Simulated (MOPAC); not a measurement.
# PM6-D3 run of CH7GaN2 (SMILES [CH3][Ga]([NH2])[NH2])

What is the adiabatic ionisation energy of CH7GaN2 at PM6-D3? 

The calculation is run with MOPAC 23.2.5.

2 further runs of the same task are left out: 2 set aside as unsound or not needed.

### Step 1. The molecule

CH7GaN2 has 11 atoms, charge 0, and is taken as a singlet. SMILES: `[CH3][Ga]([NH2])[NH2]`. All atoms were displaced at random from a relaxed shape. The run starts from this shape.

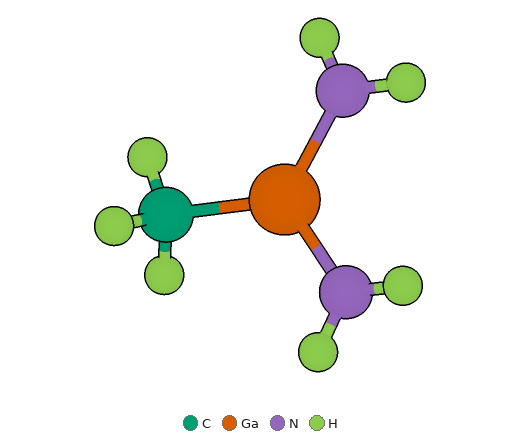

The structure, seen from a chosen angle (carbon teal, gallium orange, nitrogen purple, hydrogen green).

### Step 2. A structure relaxation at PM6-D3

Input file input.mop:

```
GNORM=0.02 MULLIK CYCLES=300 EF DISP PRECISE PM6-D3 AUX(PRECISION=9) THREADS=1
CH7GaN2, PM6-D3
[CH3][Ga]([NH2])[NH2]
C     -0.601029     1.663556     0.035749
Ga     0.069007    -0.174288    -0.010276
N      0.092559    -1.254486     1.460709
N      0.721375    -0.939847    -1.544173
H     -0.737036     2.058734    -0.952485
H      0.095923     2.316683     0.598856
H     -1.574716     1.718870     0.568999
H      0.552670    -2.154947     1.517368
H     -0.114935    -0.915265     2.372607
H      0.620310    -0.488143    -2.436176
H      0.998453    -1.905640    -1.607241
```

The run is started by

```bash
$ mopac input.mop
```

input.out, shortened:

```text
MOPAC v23.2.5
PM6-D3 CALCULATION RESULTS
[...]
 *  GNORM      - EXIT WHEN GRADIENT NORM DROPS BELOW 0.020
[...]
           Empirical Formula: C H7 N2 Ga  =    11 atoms
      MOLECULAR POINT GROUP   :   C1
[...]
 CYCLE:     1 TIME:   0.004 TIME LEFT:  2.00D  GRAD.:    33.433 HEAT:  14.92541
[...]
 CYCLE:    38 TIME:   0.004 TIME LEFT:  2.00D  GRAD.:     0.019 HEAT:  13.17197
[...]
     SCF FIELD WAS ACHIEVED
[...]
                              SUM =         13.17197 KCAL/MOL = FINAL HEAT OF FORMATION
          TOTAL ENERGY            =       -636.26210 EV
          ELECTRONIC ENERGY       =      -1981.35594 EV
          CORE-CORE REPULSION     =       1345.09384 EV
          COSMO AREA              =        120.29 SQUARE ANGSTROMS
          COSMO VOLUME            =        103.61 CUBIC ANGSTROMS
          GRADIENT NORM           =          0.01905          =       0.00574 PER ATOM
          IONIZATION POTENTIAL    =          9.255262 EV
          HOMO LUMO ENERGIES (EV) =         -9.255  1.018
          NO. OF FILLED LEVELS    =         12
          MOLECULAR WEIGHT        =        116.8147         POINT GROUP:  C1
[...]
                             CARTESIAN COORDINATES
   1    C       -0.606201603     1.663032453     0.044955553
   2   Ga        0.065462133    -0.160444640    -0.010848155
   3    N        0.024604226    -1.298517894     1.452278277
   4    N        0.807350487    -0.926222326    -1.527333446
   5    H       -0.768179701     2.072088881    -0.963355878
   6    H        0.103053978     2.330961192     0.559635928
   7    H       -1.563507014     1.718598979     0.586942310
   8    H        0.635621345    -2.104722988     1.456398926
   9    H        0.006000260    -0.892500290     2.378832974
  10    H        0.542423339    -0.559530456    -2.432260107
  11    H        0.865420447    -1.934590712    -1.582635665
           Empirical Formula: C H7 N2 Ga  =    11 atoms
[...]
              NET ATOMIC CHARGES AND DIPOLE CONTRIBUTIONS
  ATOM NO.   TYPE          CHARGE      No. of ELECS.   s-Pop       p-Pop
    1          C          -0.507054        4.5071     1.08148     3.42557
    2         Ga           0.266701        2.7333     1.16444     1.56885
    3          N          -0.584144        5.5841     1.53690     4.04724
    4          N          -0.583879        5.5839     1.53652     4.04736
    5          H           0.164029        0.8360     0.83597
    6          H           0.166983        0.8330     0.83302
    7          H           0.167600        0.8324     0.83240
    8          H           0.226659        0.7733     0.77334
    9          H           0.228230        0.7718     0.77177
   10          H           0.228170        0.7718     0.77183
   11          H           0.226703        0.7733     0.77330
 DIPOLE           X         Y         Z       TOTAL
 POINT-CHG.    -0.319     0.881     0.052     0.938
 HYBRID         0.236    -0.616    -0.015     0.660
 SUM           -0.083     0.265     0.037     0.280
[...]
 * JOB ENDED NORMALLY *
[...]
```

It took 0.16 s on 1 thread of Arm Neoverse V2, shared host.

The path in brief:

| step | energy from the first frame kept (eV) | largest force (eV/Å) |
| --- | --- | --- |
| 0 | 0.0000 | 0.9460 |
| 2 | -0.0212 | 0.3266 |
| 4 | -0.0275 | 0.2537 |
| 6 | -0.0323 | 0.7066 |
| 8 | -0.0612 | 0.3760 |
| 10 | -0.0720 | 0.1386 |
| 12 | -0.0749 | 0.0431 |
| 14 | -0.0754 | 0.0283 |
| 16 | -0.0756 | 0.0272 |
| 18 | -0.0758 | 0.0173 |
| 20 | -0.0758 | 0.0099 |
| 22 | -0.0759 | 0.0167 |
| 24 | -0.0760 | 0.0086 |
| 26 | -0.0760 | 0.0039 |
| 28 | -0.0760 | 0.0050 |
| 30 | -0.0760 | 0.0050 |
| 32 | -0.0760 | 0.0072 |
| 34 | -0.0760 | 0.0014 |
| 36 | -0.0760 | 0.0005 |
| 37 | -0.0760 | 0.0004 |

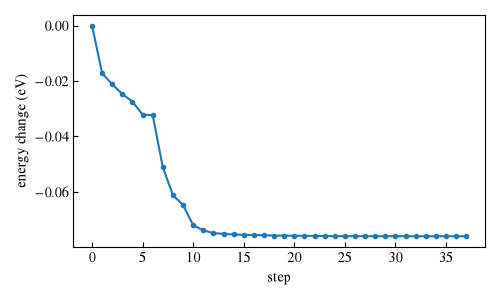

Energy along the run.

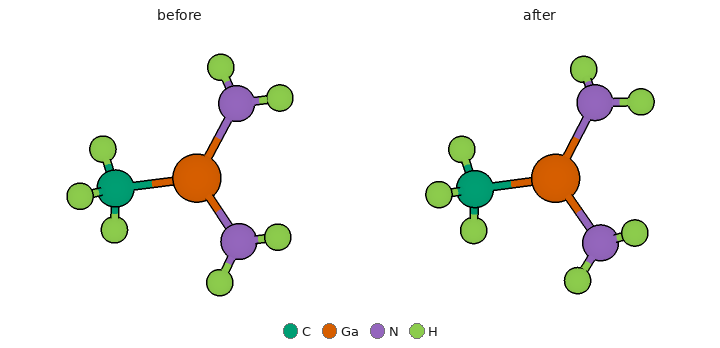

Before and after, at one scale.

After the run. Bond lengths: C1–Ga2 1.944 Å, Ga2–N3 1.854 Å, Ga2–N4 1.854 Å, C1–H5 1.100 Å, C1–H6 1.102 Å, C1–H7 1.101 Å, N3–H8 1.012 Å, N3–H9 1.012 Å, N4–H10 1.012 Å, N4–H11 1.012 Å. Some angles: C1–Ga2–N3 123.1°, C1–Ga2–N4 123.3°, N3–Ga2–N4 113.6°, Ga2–C1–H5 111.9°, Ga2–C1–H6 111.1°, Ga2–C1–H7 111.2°, Ga2–N3–H8 118.6°, Ga2–N3–H9 118.5°, Ga2–N4–H10 118.5°, Ga2–N4–H11 118.7°.

### Step 3. The doublet cation: a geometry optimisation at PM6-D3

Input file mol.mop:

```
PM6-D3 DOUBLET CYCLES=300 GNORM=0.05 DISP CHARGE=1 UHF AUX(PRECISION=6) T=10M THREADS=1
CH7GaN2 charge 1

C -0.606202 1 1.663032 1 0.044956 1
Ga 0.065462 1 -0.160445 1 -0.010848 1
N 0.024604 1 -1.298518 1 1.452278 1
N 0.807350 1 -0.926222 1 -1.527333 1
H -0.768180 1 2.072089 1 -0.963356 1
H 0.103054 1 2.330961 1 0.559636 1
H -1.563507 1 1.718599 1 0.586942 1
H 0.635621 1 -2.104723 1 1.456399 1
H 0.006000 1 -0.892500 1 2.378833 1
H 0.542423 1 -0.559530 1 -2.432260 1
H 0.865420 1 -1.934591 1 -1.582636 1
```

The run is started by

```bash
$ mopac mol.mop
```

mol.out, shortened:

```text
MOPAC v23.2.5
PM6-D3 CALCULATION RESULTS
[...]
 *  GNORM      - EXIT WHEN GRADIENT NORM DROPS BELOW 0.050
[...]
           Empirical Formula: C H7 N2 Ga  =    11 atoms
      MOLECULAR POINT GROUP   :   C1
[...]
 CYCLE:     1 TIME:   0.020 TIME LEFT: 10.00M  GRAD.:   107.956 HEAT:  214.9199
[...]
 CYCLE:   101 TIME:   0.004 TIME LEFT:  9.99M  GRAD.:     0.046 HEAT:  199.7860
[...]
     SCF FIELD WAS ACHIEVED
[...]
                              SUM =        199.78603 KCAL/MOL = FINAL HEAT OF FORMATION
          TOTAL ENERGY            =       -628.16946 EV
          ELECTRONIC ENERGY       =      -1961.53227 EV
          CORE-CORE REPULSION     =       1333.36281 EV
          COSMO AREA              =        120.57 SQUARE ANGSTROMS
          COSMO VOLUME            =        102.71 CUBIC ANGSTROMS
          GRADIENT NORM           =          0.04593          =       0.01385 PER ATOM
          IONIZATION POTENTIAL    =         14.806008 EV
          ALPHA SOMO LUMO (EV)    =        -14.936 -5.294
          BETA  SOMO LUMO (EV)    =        -14.806 -6.783
          NO. OF ALPHA ELECTRONS  =         12
          NO. OF BETA  ELECTRONS  =         11
          MOLECULAR WEIGHT        =        116.8147         POINT GROUP:  C1
[...]
              NET ATOMIC CHARGES AND DIPOLE CONTRIBUTIONS
  ATOM NO.   TYPE          CHARGE      No. of ELECS.   s-Pop       p-Pop
    1          C          -0.452803        4.4528     1.08957     3.36323
    2         Ga           0.358284        2.6417     1.20324     1.43848
    3          N          -0.495953        5.4960     1.48033     4.01562
    4          N          -0.101468        5.1015     1.54700     3.55447
    5          H           0.193268        0.8067     0.80673
    6          H           0.208607        0.7914     0.79139
    7          H           0.209393        0.7906     0.79061
    8          H           0.266947        0.7331     0.73305
    9          H           0.282892        0.7171     0.71711
   10          H           0.265958        0.7340     0.73404
   11          H           0.264875        0.7351     0.73513
 DIPOLE           X         Y         Z       TOTAL
 POINT-CHG.     0.951    -0.770    -3.004     3.244
 HYBRID         0.795    -1.177    -0.341     1.460
 SUM            1.745    -1.947    -3.345     4.246
[...]
                    (S**2)  =    0.765353
[...]
 * JOB ENDED NORMALLY *
[...]
```

It took 0.34 s on 1 thread of Arm Neoverse V2, shared host.

Step by step:

| step | energy from the first frame kept (eV) | largest force (eV/Å) |
| --- | --- | --- |
| 0 | 0.0000 | 3.3627 |
| 5 | -0.5217 | 1.2014 |
| 10 | -0.6155 | 0.2329 |
| 15 | -0.6361 | 0.0809 |
| 20 | -0.6407 | 0.0618 |
| 25 | -0.6423 | 0.0252 |
| 30 | -0.6425 | 0.0061 |
| 35 | -0.6425 | 0.0060 |
| 40 | -0.6423 | 0.0221 |
| 45 | -0.6426 | 0.0035 |
| 50 | -0.6426 | 0.0035 |
| 55 | -0.6429 | 0.0150 |
| 60 | -0.6447 | 0.1136 |
| 65 | -0.6483 | 0.0881 |
| 70 | -0.6497 | 0.0457 |
| 75 | -0.6530 | 0.1183 |
| 80 | -0.6555 | 0.0419 |
| 85 | -0.6561 | 0.0125 |
| 90 | -0.6562 | 0.0037 |
| 95 | -0.6563 | 0.0027 |
| 100 | -0.6563 | 0.0010 |

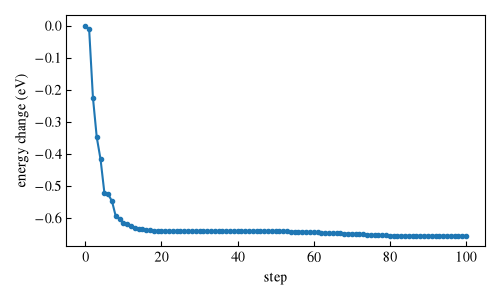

Energy along the run.

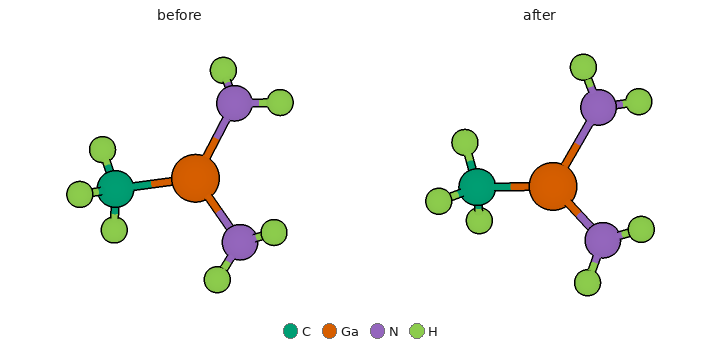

Before and after, at one scale.

After the run. Bond lengths: C1–Ga2 1.924 Å, Ga2–N3 1.792 Å, Ga2–N4 1.999 Å, C1–H5 1.105 Å, C1–H6 1.112 Å, C1–H7 1.113 Å, N3–H8 1.015 Å, N3–H9 1.023 Å, N4–H10 1.019 Å, N4–H11 1.019 Å. Some angles: C1–Ga2–N3 138.1°, C1–Ga2–N4 114.0°, N3–Ga2–N4 106.9°, Ga2–C1–H5 113.9°, Ga2–C1–H6 110.8°, Ga2–C1–H7 110.5°, Ga2–N3–H8 125.1°, Ga2–N3–H9 121.0°, Ga2–N4–H10 124.2°, Ga2–N4–H11 124.5°.

### Step 4. What came out

Level: PM6-D3.

| quantity | value |
| --- | --- |
| run 1, PM6-D3: total energy at the end | -23.38220 Eh |
| run 1, PM6-D3: dipole moment | 0.28 D |
| run 1, PM6-D3: HOMO energy | -9.26 eV |
| run 1, PM6-D3: LUMO energy | 1.02 eV |
| run 1, PM6-D3: HOMO–LUMO gap | 10.27 eV |
| run 1, PM6-D3: dispersion energy | -4.50 kJ/mol |
| run 1, PM6-D3: heat of formation | 13.2 kcal/mol |
| doublet cation: total energy at the end | -23.08480 Eh |
| doublet cation: HOMO energy (over α and β) | -14.81 eV |
| doublet cation: LUMO energy (over α and β) | -6.78 eV |
| doublet cation: dispersion energy | -4.61 kJ/mol |
| doublet cation: heat of formation | 199.8 kcal/mol |
| doublet cation: ⟨S²⟩ | 0.765 |
| adiabatic ionisation energy (to the doublet cation, no zero-point term) | 8.092 eV |

**Reading.** The adiabatic ionisation energy (to the doublet cation, no zero-point term) is 8.09 eV (781 kJ/mol). The optimisation (run 1, PM6-D3) took 37 steps and changed the energy by -0.076 eV. Mulliken charges (run 1, PM6-D3) run from -0.75 on N3 to +0.43 on Ga2. The optimisation (doublet cation) took 100 steps and changed the energy by -0.656 eV.
